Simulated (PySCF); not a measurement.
**SnS (SMILES [S][Sn]): SVWN5/STO-3G**

Aim: the vertical ionisation energy of SnS at SVWN5/STO-3G, from 2 runs. 

The results are computed with PySCF 2.14.0.

### Step 1. Starting point

SnS has 2 atoms, charge 0, and is taken as a singlet. SMILES: `[S][Sn]`. Geometry: the measured bond length.

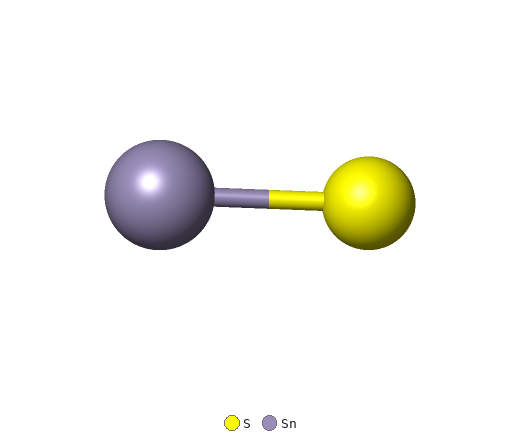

The structure, seen from a chosen angle (sulfur yellow, tin purple).

### Step 2. The energy at SVWN5/STO-3G

File calc.py:

```python
# SnS
from pyscf import gto, dft

mol = gto.Mole()
mol.atom = '''
S    0.000000   0.000000   0.000000
Sn   0.000000   0.000000   2.209026
'''
mol.basis = 'sto-3g'
mol.charge = 0
mol.max_memory = 1860
mol.verbose = 3
mol.build()

mf = dft.RKS(mol, xc='svwn')
mf.grids.level = 5
mf.conv_tol = 1e-10
mf.kernel()
if not mf.converged:
    mf = mf.newton().run(mf.mo_coeff, mf.mo_occ)

e_tot = mf.e_tot
print('E(%s) = %.9f' % ('SVWN5', e_tot))
```

Run with:

```
$ OMP_NUM_THREADS=1 python calc.py
```

What it wrote:

```text
converged SCF energy = -6351.97522511067
E(SVWN5) = -6351.975225111
```

Run time: 3.9 s. Hardware: 1 thread of Arm Neoverse V1, shared host; peak memory 0.15 GiB.

### Step 3. The doublet cation, same level

File input.py:

```python
from pyscf import gto, dft

molecule = gto.M(
    atom='S 0.000000 0.000000 0.000000; Sn 0.000000 0.000000 2.209026',
    max_memory=1860,
    charge=1,
    spin=1,
    basis='sto-3g',
    verbose=3,
)

ks = dft.UKS(molecule)
ks.xc = 'svwn'
ks.conv_tol = 1e-10
ks.grids.level = 5
ks.kernel()
if not ks.converged:
    ks = ks.newton().run(ks.mo_coeff, ks.mo_occ)

e_final = ks.e_tot
print(f'total energy: {e_final:.8f} hartree')
```

Run with:

```
$ OMP_NUM_THREADS=1 python input.py
```

What it wrote:

```text
WARN: HOMO -0.342471650021714 >= LUMO -0.342305141072615

WARN: HOMO -0.343464908104209 >= LUMO -0.342673198486407

WARN: HOMO -0.379596703012468 >= LUMO -0.378872773304175

converged SCF energy = -6351.73560066387  <S^2> = 0.75426123  2S+1 = 2.0042567
total energy: -6351.73560066 hartree
```

Run time: 7.5 s. Hardware: 1 thread of Arm Neoverse V1, shared host; peak memory 0.15 GiB.

### Step 4. Results

At SVWN5/STO-3G:

```
                                          quantity           value
                         singlet SnS: total energy  -6351.97523 Eh
                        singlet SnS: dipole moment          0.42 D
                          singlet SnS: HOMO energy        -2.59 eV
                          singlet SnS: LUMO energy         0.76 eV
                        singlet SnS: HOMO–LUMO gap         3.35 eV
                      doublet cation: total energy  -6351.73560 Eh
doublet cation: HOMO energy (highest over α and β)       -10.50 eV
 doublet cation: LUMO energy (lowest over α and β)       -10.35 eV
                              doublet cation: ⟨S²⟩           0.754
vertical ionisation energy (to the doublet cation)        6.521 eV
```

In words: Removing an electron at fixed nuclei costs 6.52 eV (150 kcal/mol). −ε(HOMO) before ionisation, 2.59 eV, is 3.93 eV below this ionisation energy. In a minimal basis such a difference can be off by several eV, whatever the method. Relativity is left out (singlet SnS) although the molecule holds a heavy atom. Relativity is left out (doublet cation) although the molecule holds a heavy atom.
